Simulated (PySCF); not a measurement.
## Two runs on C3H8OSi

System: C3H8OSi.
Method of the first run: GIAO PBE0/pcSseg-2 NMR shielding, non-relativistic, gas phase (PySCF 2.14.0).

The geometry comes from this level: PBE0-D3(BJ)/def2-SVP. Text and figures count atoms from 1; the logs count them from 0 in places.

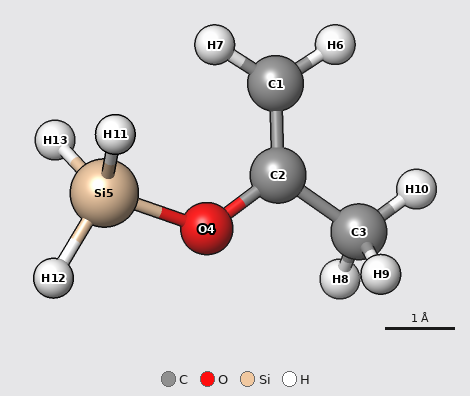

**Figure 1.** The structure (ball-and-stick view, seen at a tilt; atoms are numbered from 1 in the order of the input). Bond lengths as drawn: C–C 1.34 to 1.49 Å, C–H 1.09 to 1.10 Å, C–O 1.36 Å, H–Si 1.49 Å and O–Si 1.68 Å.

## The input, the first run
```
{"job": {"kind": "nmr", "xc": "PBE0", "basis": "pcSseg-2", "pop": false}, "charge": 0, "multiplicity": 1}
C     -0.501636     0.951460     0.997159
C     -0.574109    -0.011590     0.068452
C     -1.841710    -0.632039    -0.416585
O      0.507585    -0.545534    -0.554531
Si     2.115038    -0.104561    -0.343731
H     -1.409901     1.337640     1.459651
H      0.450217     1.378220     1.323936
H     -1.814234    -1.720449    -0.250206
H     -1.942616    -0.475621    -1.502601
H     -2.718948    -0.211848     0.090610
H      2.311943     1.340372    -0.665044
H      2.878714    -0.957009    -1.291640
H      2.551267    -0.360949     1.061071
```

The first line tells a small driver script what to run in PySCF; the rest is the geometry in Å.

Command:
```bash
OMP_NUM_THREADS=1 python <driver script> task.json out
```

Hardware: 1 CPU thread, shared host.

## Output (the first run)
```
coarse grid: 10928 points
cycle   1  E = -483.5107921821  dE =  3.726e-01  |g| = 6.638e-01  |ddm| = 2.396e+00
cycle   2  E = -483.4164997824  dE =  9.429e-02  |g| = 9.747e-01  |ddm| = 1.092e+00
cycle   3  E = -483.5903093196  dE = -1.738e-01  |g| = 1.402e-01  |ddm| = 7.692e-01
cycle   4  E = -483.5938252029  dE = -3.516e-03  |g| = 4.883e-02  |ddm| = 1.033e-01
cycle   5  E = -483.5943414500  dE = -5.162e-04  |g| = 1.817e-02  |ddm| = 4.190e-02
cycle   6  E = -483.5944211078  dE = -7.966e-05  |g| = 3.486e-03  |ddm| = 1.343e-02
cycle   7  E = -483.5944239037  dE = -2.796e-06  |g| = 3.125e-04  |ddm| = 2.512e-03
final grid: 99736 points
cycle   8  E = -483.5964715311  dE = -6.818e-05  |g| = 7.908e-03  |ddm| = 3.965e-02
cycle   9  E = -483.5964589915  dE =  1.254e-05  |g| = 1.138e-02  |ddm| = 9.926e-03
cycle  10  E = -483.5964838717  dE = -2.488e-05  |g| = 1.467e-03  |ddm| = 6.142e-03
cycle  11  E = -483.5964843099  dE = -4.382e-07  |g| = 3.250e-04  |ddm| = 1.241e-03
cycle  12  E = -483.5964843290  dE = -1.907e-08  |g| = 1.624e-04  |ddm| = 2.815e-04
cycle  13  E = -483.5964843351  dE = -6.057e-09  |g| = 2.946e-05  |ddm| = 1.117e-04
cycle  14  E = -483.5964843353  dE = -2.096e-10  |g| = 3.689e-06  |ddm| = 2.407e-05
converged SCF energy = -483.5964843353

GIAO shielding tensors (ppm)
atom      isotropic    diamagn.    paramagn.     s11        s22        s33       span
  0 C       92.275     258.850    -166.575      4.656    120.383    151.787    147.130
  1 C       11.323     250.428    -239.105   -106.603     41.390     99.182    205.785
  2 C      159.438     239.789     -80.351    139.984    151.881    186.449     46.465
  3 O      212.986     393.787    -180.801    129.547    216.942    292.469    162.922
  4 Si     382.180     877.997    -495.817    341.107    347.971    457.462    116.355
  5 H       27.041      31.874      -4.833     24.921     26.253     29.950      5.030
  6 H       27.223      33.817      -6.594     25.075     25.140     31.454      6.379
  7 H       29.374      28.664       0.710     26.101     27.627     34.393      8.292
  8 H       29.361      28.691       0.670     26.103     27.601     34.379      8.277
  9 H       29.487      28.779       0.708     25.524     28.790     34.146      8.622
 10 H       26.251      29.462      -3.211     23.634     24.535     30.584      6.950
 11 H       26.392      28.720      -2.328     23.376     24.888     30.911      7.535
 12 H       26.245      29.410      -3.166     23.591     24.489     30.654      7.062
```

The second run used a changed input.

## The two runs side by side

```tsv
quantity	the first run	the second run
outcome	converged	converged
total energy (hartree)	−483.596484	−491.802155
HOMO (eV)	−6.77	−7.81
LUMO (eV)	0.04	−1.48
dipole moment (D)	0.08	0.18
shielding of C1 (ppm)	92.3	78.9
shielding of C2 (ppm)	11.3	−0.4
shielding of C3 (ppm)	159.4	146.8
shielding of O4 (ppm)	213.0	205.6
shielding of Si5 (ppm)	382.2	375.8
shielding of H11 (ppm)	26.3	27.3
shielding of H12 (ppm)	26.4	27.5
SCF iterations	14	16
basis functions	299	299
wall time (shared host)	37 s	40 s
```

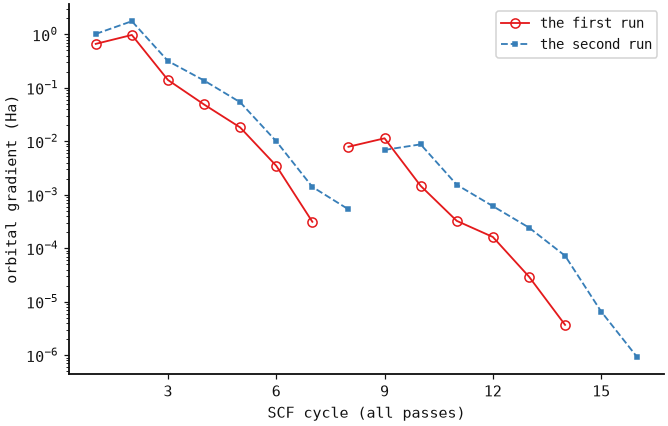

**Figure 2.** Convergence of the two runs: orbital gradient against the SCF cycle. A break in a curve parts two SCF passes (coarse and final grid). The first run takes 14 cycles in all, and the second run takes 16.

What was changed in the input?

The change (lines with − go, lines with + come):
```diff
-"xc": "PBE0"
+"xc": "WP04"
```

The total energies belong to different methods, so their difference says nothing on which is more stable or more accurate. The HOMO goes from −6.77 to −7.81 eV. The LUMO goes from 0.04 to −1.48 eV. The dipole moment goes from 0.08 to 0.18 D. Of all shieldings, the largest change is that of C1, by −13.4 ppm. The functional changes from PBE0 to WP04. Exact exchange removes part of the self-interaction error of semilocal functionals, which pushes filled and empty levels apart. The SCF takes 16 iterations against 14.

## Output (the second run)
```
coarse grid: 10928 points
cycle   1  E = -491.6046181515  dE =  3.339e-01  |g| = 1.018e+00  |ddm| = 2.350e+00
cycle   2  E = -491.1729537751  dE =  4.317e-01  |g| = 1.763e+00  |ddm| = 1.960e+00
cycle   3  E = -491.7728963441  dE = -5.999e-01  |g| = 3.174e-01  |ddm| = 1.647e+00
cycle   4  E = -491.7908298520  dE = -1.793e-02  |g| = 1.371e-01  |ddm| = 2.587e-01
cycle   5  E = -491.7948401219  dE = -4.010e-03  |g| = 5.380e-02  |ddm| = 1.113e-01
cycle   6  E = -491.7955474827  dE = -7.074e-04  |g| = 1.000e-02  |ddm| = 3.908e-02
cycle   7  E = -491.7955713530  dE = -2.387e-05  |g| = 1.404e-03  |ddm| = 7.744e-03
cycle   8  E = -491.7955717294  dE = -3.764e-07  |g| = 5.339e-04  |ddm| = 1.366e-03
final grid: 99736 points
cycle   9  E = -491.8021443927  dE = -1.170e-04  |g| = 6.904e-03  |ddm| = 5.595e-02
cycle  10  E = -491.8021375881  dE =  6.805e-06  |g| = 8.765e-03  |ddm| = 9.552e-03
cycle  11  E = -491.8021546729  dE = -1.708e-05  |g| = 1.539e-03  |ddm| = 5.442e-03
cycle  12  E = -491.8021550358  dE = -3.629e-07  |g| = 6.124e-04  |ddm| = 1.197e-03
cycle  13  E = -491.8021550987  dE = -6.293e-08  |g| = 2.434e-04  |ddm| = 4.554e-04
cycle  14  E = -491.8021551113  dE = -1.259e-08  |g| = 7.235e-05  |ddm| = 1.829e-04
cycle  15  E = -491.8021551126  dE = -1.339e-09  |g| = 6.551e-06  |ddm| = 5.373e-05
cycle  16  E = -491.8021551126  dE = -7.731e-12  |g| = 9.144e-07  |ddm| = 5.892e-06
converged SCF energy = -491.8021551126

GIAO shielding tensors (ppm)
atom      isotropic    diamagn.    paramagn.     s11        s22        s33       span
  0 C       78.855     257.605    -178.750    -10.741    106.268    141.037    151.778
  1 C       -0.433     251.033    -251.466   -115.566     28.930     85.337    200.903
  2 C      146.849     239.935     -93.086    129.125    139.010    172.412     43.287
  3 O      205.631     396.193    -190.562    127.974    211.038    277.879    149.905
  4 Si     375.782     880.026    -504.244    342.595    350.352    434.399     91.804
  5 H       27.563      32.073      -4.511     25.560     26.625     30.503      4.942
  6 H       27.750      34.106      -6.355     25.684     25.784     31.784      6.100
  7 H       29.766      29.293       0.473     26.693     28.206     34.399      7.705
  8 H       29.756      29.331       0.425     26.695     28.182     34.389      7.694
  9 H       29.937      29.303       0.634     26.263     29.263     34.286      8.023
 10 H       27.315      30.426      -3.111     24.750     25.709     31.486      6.736
 11 H       27.479      29.434      -1.955     24.536     25.970     31.932      7.397
 12 H       27.306      30.359      -3.052     24.713     25.661     31.544      6.832
```

Hardware for the timed runs behind this: one thread of Arm Neoverse V2. The machines were shared with other jobs.
